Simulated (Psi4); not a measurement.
**DSD-PBEP86/6-311+G(d,p) (density fitting for correlation) run of C2H4O2 (methyl formate)**

Aim: the vertical singlet–triplet gap of C2H4O2 (methyl formate) at DSD-PBEP86/6-311+G** (density fitting for correlation), from 2 runs. 

The calculation is run with Psi4 1.11.

5 further runs of the same task are left out: 4 that didn't finish, 1 set aside as unsound or not needed.

**1. The structure to begin with**

C2H4O2 has 8 atoms, charge 0, and is taken as a singlet. SMILES: `COC=O`. The shape is that of a PBE0-D4/def2-TZVP optimisation. This is one conformer, not always the lowest.

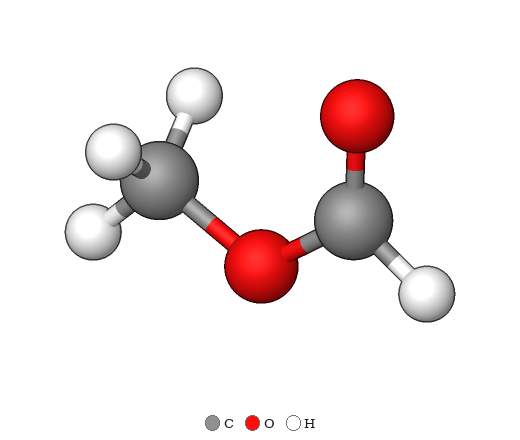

The structure, seen from a chosen angle (carbon grey, oxygen red, hydrogen white).

**2. A single-point energy at DSD-PBEP86/6-311+G(d,p) (density fitting for correlation)**

Input file c2h4o2.dat:

```
memory 1.6 GB

molecule m {
  0 1
  C      0.012500     1.014000    -0.113700
  O      0.065700    -0.091700     0.787600
  C      0.016500    -1.291800     0.216700
  O     -0.066200    -1.504700    -0.957200
  H     -0.916500     0.996100    -0.684900
  H      0.062500     1.905400     0.506600
  H      0.853900     0.981700    -0.806900
  H      0.064000    -2.066100     0.996100
  units angstrom
  symmetry c1
}

set {
  basis                6-311+G**
  reference            rks
  puream               true
  e_convergence        1e-09
  d_convergence        1e-08
  scf_type             pk
  dft_radial_points    99
  dft_spherical_points 590
  num_frozen_docc      4
}

energy_value, wavefunction = energy("dsd-pbep86", return_wfn=True)
```

Started as:

```sh
$ psi4 -i c2h4o2.dat -o c2h4o2.out -n 1
```

c2h4o2.out, shortened:

```text
[...]
  Running in c1 symmetry.
[...]
  Nuclear repulsion =  122.958865102773274
[...]
  Multiplicity = 1
[...]
  Nalpha       = 16
  Nbeta        = 16
[...]
    Number of basis functions: 112
[...]
   @RKS iter   1:  -228.22427986899964   -6.28148e-01   4.92883e-03 DIIS/ADIIS
[...]
   @RKS iter  12:  -228.34685679328126   -4.97380e-12   4.88202e-09 DIIS
[...]
    Orbital Energies [Eh]
    ---------------------
    Doubly Occupied:
       1A    -20.119322     2A    -20.061753     3A    -11.008339
       4A    -10.920662     5A     -1.364289     6A     -1.267461
       7A     -0.916959     8A     -0.751135     9A     -0.680949
      10A     -0.623219    11A     -0.622460    12A     -0.546695
      13A     -0.511082    14A     -0.486343    15A     -0.424112
      16A     -0.412253
[...]
  @RKS Final Energy:  -228.34685679328126
   => Energetics <=
    Nuclear Repulsion Energy =            122.9588651027732737
    One-Electron Energy =                -555.1646890796448588
    Two-Electron Energy =                 212.2686739331631713
    DFT Exchange-Correlation Energy =      -8.4097067495728801
    Empirical Dispersion Energy =           0.0000000000000000
    VV10 Nonlocal Energy =                  0.0000000000000000
    Total Energy =                       -228.3468567932812618
[...]
 Multipole Moments:
 ------------------------------------------------------------------------------------
     Multipole            Electronic (a.u.)      Nuclear  (a.u.)        Total (a.u.)
 ------------------------------------------------------------------------------------
 L = 1.  Multiply by 2.5417464519 to convert [e a0] to [Debye]
 Dipole X            :          0.0060506            0.0345717            0.0406223
 Dipole Y            :         -2.8184404            3.3892693            0.5708289
 Dipole Z            :          0.4205599            0.1012125            0.5217724
 Magnitude           :                                                    0.7744302
[...]
```

Wall time 65 s (1 thread of Intel Xeon at 2.50GHz (Skylake/Cascade Lake), shared host); peak memory 0.65 GiB.

**3. The triplet**

Input file c2h4o2.xyz:

```xyz
8
C2H4O2
C      0.012500     1.014000    -0.113700
O      0.065700    -0.091700     0.787600
C      0.016500    -1.291800     0.216700
O     -0.066200    -1.504700    -0.957200
H     -0.916500     0.996100    -0.684900
H      0.062500     1.905400     0.506600
H      0.853900     0.981700    -0.806900
H      0.064000    -2.066100     0.996100
```

Input file c2h4o2.py:

```python
import psi4

psi4.set_memory('1600 MB')
psi4.set_num_threads(1)
psi4.core.set_output_file('output.dat', False)

with open('c2h4o2.xyz') as f:
    atoms = ''.join(f.readlines()[2:])
mol = psi4.geometry('0 3\n' + atoms + 'symmetry c1\nno_reorient\nno_com')

psi4.set_options({
    'basis': '6-311+G**',
    'reference': 'uks',
    'puream': True,
    'e_convergence': 1e-09,
    'd_convergence': 1e-08,
    'scf_type': 'pk',
    'dft_radial_points': 99,
    'dft_spherical_points': 590,
    'num_frozen_docc': 4,
    'maxiter': 200,
})

E = psi4.energy('dsd-pbep86')
print(f'dsd-pbep86 energy: {E:.10f} Eh')
```

Started as:

```sh
$ python c2h4o2.py
```

output.dat, shortened:

```text
[...]
  Running in c1 symmetry.
[...]
  Nuclear repulsion =  122.958865102773288
[...]
  Multiplicity = 3
[...]
  Nalpha       = 17
  Nbeta        = 15
[...]
    Number of basis functions: 112
[...]
   @UKS iter   1:  -228.04965561184022   -4.53524e-01   3.86895e-03 DIIS/ADIIS
[...]
   @UKS iter  17:  -228.16879046489373   -1.59162e-12   4.60894e-09 DIIS
[...]
   @S^2 Observed:                2.012624014E+00
[...]
    Orbital Energies [Eh]
    ---------------------
    Alpha Occupied:
       1A    -20.167547     2A    -20.096366     3A    -10.925204
       4A    -10.916772     5A     -1.422704     6A     -1.301082
       7A     -0.909406     8A     -0.774343     9A     -0.719071
      10A     -0.674470    11A     -0.661120    12A     -0.579078
      13A     -0.566961    14A     -0.509868    15A     -0.477966
      16A     -0.460236    17A     -0.199963
    Alpha Virtual:
      18A      0.050865    19A      0.066513    20A      0.080017
      21A      0.082743    22A      0.092626    23A      0.108778
      24A      0.119322    25A      0.159622    26A      0.208150
[...]
  @UKS Final Energy:  -228.16879046489373
   => Energetics <=
    Nuclear Repulsion Energy =            122.9588651027732880
    One-Electron Energy =                -554.8484162163141491
    Two-Electron Energy =                 212.1400684692418110
    DFT Exchange-Correlation Energy =      -8.4193078205946890
    Empirical Dispersion Energy =           0.0000000000000000
    VV10 Nonlocal Energy =                  0.0000000000000000
    Total Energy =                       -228.1687904648937320
[...]
 Multipole Moments:
 ------------------------------------------------------------------------------------
     Multipole            Electronic (a.u.)      Nuclear  (a.u.)        Total (a.u.)
 ------------------------------------------------------------------------------------
 L = 1.  Multiply by 2.5417464519 to convert [e a0] to [Debye]
 Dipole X            :         -0.4501356            0.4420069           -0.0081286
 Dipole Y            :         24.2175023          -23.8500445            0.3674578
 Dipole Z            :          1.2136695           -1.3755316           -0.1618621
 Magnitude           :                                                    0.4016101
[...]
```

On the terminal:

```text
dsd-pbep86 energy: -228.4996459839 Eh
```

Wall time 92 s (1 thread of Intel Xeon at 2.50GHz (Skylake/Cascade Lake), shared host); peak memory 0.65 GiB.

**4. Summary of results**

At DSD-PBEP86/6-311+G** (density fitting for correlation), 4 core orbitals frozen:

| quantity | value |
| --- | --- |
| singlet: total energy | -228.70906 Eh |
| singlet: HOMO energy (SCF part's orbitals) | -11.22 eV |
| singlet: LUMO energy (SCF part's orbitals) | 1.38 eV |
| singlet: HOMO–LUMO gap (SCF part's orbitals) | 12.60 eV |
| triplet: total energy | -228.49965 Eh |
| triplet: HOMO energy (SCF part's orbitals) (highest over α and β) | -5.44 eV |
| triplet: LUMO energy (SCF part's orbitals) (lowest over α and β) | -1.64 eV |
| triplet: ⟨S²⟩ | 2.013 |
| vertical energy of the triplet above the singlet | 5.698 eV |

**Reading.** At this shape the triplet lies 5.70 eV (550 kJ/mol) above the singlet.
